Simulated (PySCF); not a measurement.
# C5H5N: geometry relaxation

C5H5N, computed with PBE0-D3(BJ)/def2-SVP geometry optimisation from a GFN2-xTB Hessian, gas phase (PySCF 2.14.0).

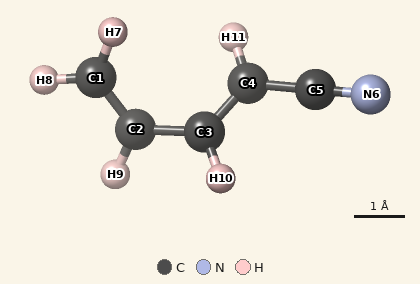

Figure 1. The starting structure (ball-and-stick view, seen on its broad side; atoms are numbered from 1 in the order of the input).

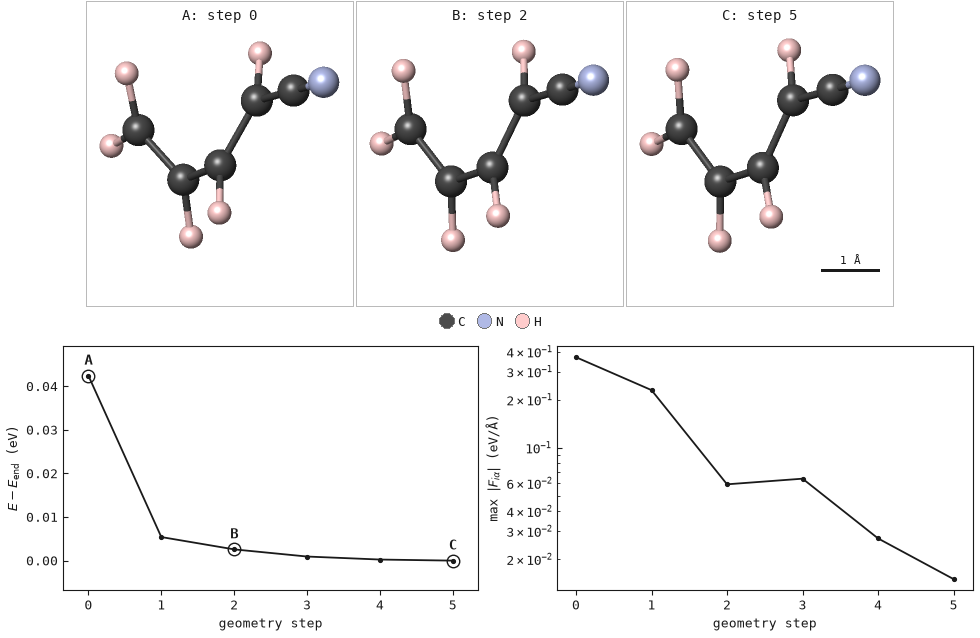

Figure 2. Frames of the relaxation (ball-and-stick view, seen at a tilt) above the curves, on which the letters mark them (steps are counted from 0).

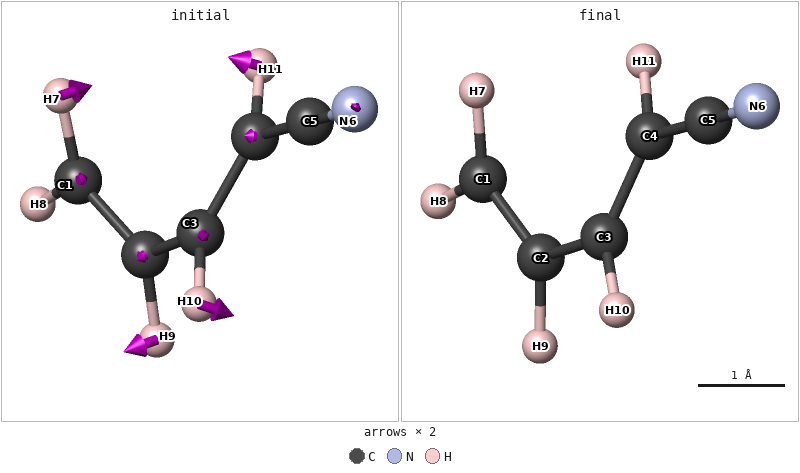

Figure 3. Before (left) and after (right) the relaxation, at one scale (ball-and-stick view, seen at a tilt). The pink arrows give the displacements, magnified 2 times. The largest moves after the best rigid fit, 0.23 Å, are those of H9 and H10. Largest moves by element: H 0.23 Å, C 0.07 Å, N 0.04 Å. Among the contacts that change: C2–C3 1.445 → 1.458 Å, C4–H11 1.084 → 1.095 Å, C1–H7 1.085 → 1.094 Å, C3–C4 1.341 → 1.349 Å. Among the angles that change: C4–C3–H10 120.1° → 118.1°. The energy falls by 0.042 eV in 5 geometry steps. The largest force component goes from 0.37 to 0.015 eV/Å. (Atoms are counted from 1 in the order of the input.)

The input that produced these results follows, with the program's output.

## Input file
```
{"job": {"kind": "geom", "xc": "PBE0", "basis": "def2-SVP", "d3": "d3bj", "grid": 1, "maxiter": 40}, "charge": 0, "multiplicity": 1}
C     -1.801623     0.472611    -0.578202
C     -1.218715    -0.257190     0.380398
C      0.178574    -0.183374     0.740507
C      1.191356    -0.142728    -0.138201
C      2.548012    -0.100104     0.280897
N      3.656210    -0.065910     0.620960
H     -1.252687     1.186392    -1.184162
H     -2.866370     0.377172    -0.770320
H     -1.829976    -0.927736     0.982833
H      0.384388    -0.212193     1.810530
H      1.010830    -0.146941    -1.207150
```

The first line tells a small driver script what to run in PySCF; the rest is the geometry in Å.

Command:
```bash
OMP_NUM_THREADS=1 python <driver script> task.json out
```

## Output
```
step      E/eV     max force
  0     -6741.67162   0.5618
  1     -6741.70864   0.2309
  2     -6741.71147   0.0601
  3     -6741.71311   0.0648
  4     -6741.71380   0.0297
  5     -6741.71405   0.0154
```

## Trajectory as extended XYZ (Å, eV, eV/Å), 6 frames, from step=0 to step=5
```
11
Properties=species:S:1:pos:R:3:forces:R:3 step=0 energy=-6741.67162
C    -1.8016    0.4726   -0.5782   -0.0840  -0.2960   0.1120
C    -1.2187   -0.2572    0.3804   -0.3320   0.3370  -0.3030
C     0.1786   -0.1834    0.7405    0.0010  -0.2160   0.1240
C     1.1914   -0.1427   -0.1382    0.2780   0.1340   0.2410
C     2.5480   -0.1001    0.2809    0.0990   0.0900   0.0070
N     3.6562   -0.0659    0.6210    0.0980  -0.0190   0.0130
H    -1.2527    1.1864   -1.1842    0.2120   0.2280  -0.0990
H    -2.8664    0.3772   -0.7703   -0.2340  -0.0300  -0.0960
H    -1.8300   -0.9277    0.9828   -0.1810  -0.0930   0.1920
H     0.3844   -0.2122    1.8105    0.2440  -0.0670   0.1780
H     1.0108   -0.1469   -1.2072   -0.1000  -0.0680  -0.3700
11
Properties=species:S:1:pos:R:3:forces:R:3 step=1 energy=-6741.70864
C    -1.7886    0.4463   -0.6053    0.0610  -0.0360   0.0520
C    -1.2396   -0.2375    0.4107   -0.2300  -0.0200  -0.0020
C     0.1732   -0.2348    0.7587    0.1900   0.0280   0.0690
C     1.1837   -0.1086   -0.1289   -0.0860  -0.0310   0.0360
C     2.5483   -0.0749    0.2727    0.0060   0.0130   0.0140
N     3.6618   -0.0458    0.5985    0.0140  -0.0070  -0.0150
H    -1.1960    1.1100   -1.2470   -0.0370  -0.0820   0.0610
H    -2.8605    0.3822   -0.8071    0.0030   0.0160  -0.0140
H    -1.8937   -0.8301    1.0694    0.0960   0.1080  -0.1130
H     0.4253   -0.3560    1.8227   -0.0260  -0.0040  -0.1620
H     0.9860   -0.0508   -1.2062    0.0090   0.0140   0.0740
11
Properties=species:S:1:pos:R:3:forces:R:3 step=2 energy=-6741.71147
C    -1.7900    0.4407   -0.6074    0.0180   0.0040   0.0080
C    -1.2448   -0.2341    0.4145    0.0130  -0.0040  -0.0100
C     0.1729   -0.2361    0.7612    0.0090   0.0120   0.0010
C     1.1834   -0.1041   -0.1235   -0.0220   0.0050  -0.0190
C     2.5503   -0.0738    0.2738    0.0010  -0.0050   0.0150
N     3.6670   -0.0492    0.5898   -0.0220  -0.0020  -0.0170
H    -1.1910    1.0928   -1.2529   -0.0240  -0.0460   0.0230
H    -2.8620    0.3834   -0.8129    0.0230   0.0060   0.0030
H    -1.8972   -0.8176    1.0753    0.0110   0.0270  -0.0160
H     0.4256   -0.3709    1.8199   -0.0140  -0.0040  -0.0450
H     0.9857   -0.0311   -1.1995    0.0080   0.0080   0.0590
11
Properties=species:S:1:pos:R:3:forces:R:3 step=3 energy=-6741.71311
C    -1.7863    0.4295   -0.6139    0.0260   0.0020   0.0060
C    -1.2475   -0.2295    0.4219    0.0220   0.0170   0.0020
C     0.1717   -0.2430    0.7645   -0.0070  -0.0150  -0.0250
C     1.1808   -0.0887   -0.1187   -0.0220   0.0080  -0.0010
C     2.5489   -0.0721    0.2745    0.0200  -0.0040   0.0000
N     3.6691   -0.0568    0.5797   -0.0430  -0.0040  -0.0090
H    -1.1790    1.0543   -1.2781   -0.0320  -0.0370   0.0230
H    -2.8592    0.3839   -0.8161    0.0140   0.0040   0.0050
H    -1.9073   -0.7860    1.0985    0.0260   0.0180  -0.0270
H     0.4267   -0.4105    1.8176   -0.0130   0.0120  -0.0400
H     0.9821    0.0189   -1.1918    0.0100  -0.0010   0.0640
11
Properties=species:S:1:pos:R:3:forces:R:3 step=4 energy=-6741.71380
C    -1.7887    0.4243   -0.6161   -0.0070   0.0060  -0.0130
C    -1.2464   -0.2259    0.4218    0.0220   0.0000   0.0200
C     0.1719   -0.2432    0.7623   -0.0110  -0.0030  -0.0260
C     1.1827   -0.0795   -0.1157    0.0010  -0.0050   0.0120
C     2.5502   -0.0744    0.2777    0.0080   0.0050  -0.0070
N     3.6712   -0.0678    0.5791   -0.0110  -0.0040   0.0060
H    -1.1849    1.0381   -1.2903    0.0090   0.0100  -0.0200
H    -2.8623    0.3814   -0.8112   -0.0100  -0.0030   0.0010
H    -1.9050   -0.7739    1.1039   -0.0070  -0.0100   0.0110
H     0.4246   -0.4209    1.8122    0.0050  -0.0030   0.0270
H     0.9866    0.0418   -1.1856   -0.0010   0.0060  -0.0110
11
Properties=species:S:1:pos:R:3:forces:R:3 step=5 energy=-6741.71405
C    -1.7892    0.4200   -0.6190    0.0040   0.0030   0.0010
C    -1.2462   -0.2220    0.4244    0.0000   0.0020  -0.0090
C     0.1725   -0.2454    0.7613    0.0050  -0.0040   0.0100
C     1.1833   -0.0730   -0.1152   -0.0020   0.0030  -0.0140
C     2.5505   -0.0753    0.2787   -0.0110   0.0030  -0.0100
N     3.6709   -0.0749    0.5817    0.0110  -0.0030   0.0100
H    -1.1863    1.0236   -1.3044   -0.0040  -0.0050   0.0030
H    -2.8643    0.3796   -0.8080   -0.0020  -0.0010  -0.0020
H    -1.9053   -0.7616    1.1130   -0.0030   0.0000   0.0030
H     0.4263   -0.4353    1.8097   -0.0010   0.0040  -0.0080
H     0.9879    0.0641   -1.1841    0.0030  -0.0020   0.0150
```

## Results in brief

| quantity | value |
| --- | --- |
| outcome | converged |
| total energy | −247.753424 hartree |
| hardware | 1 CPU thread, shared host |
| wall time | 21 s |
| peak memory | 0.43 GiB |

Hardware used: one thread of Arm Neoverse V1. The machine was shared with other jobs.
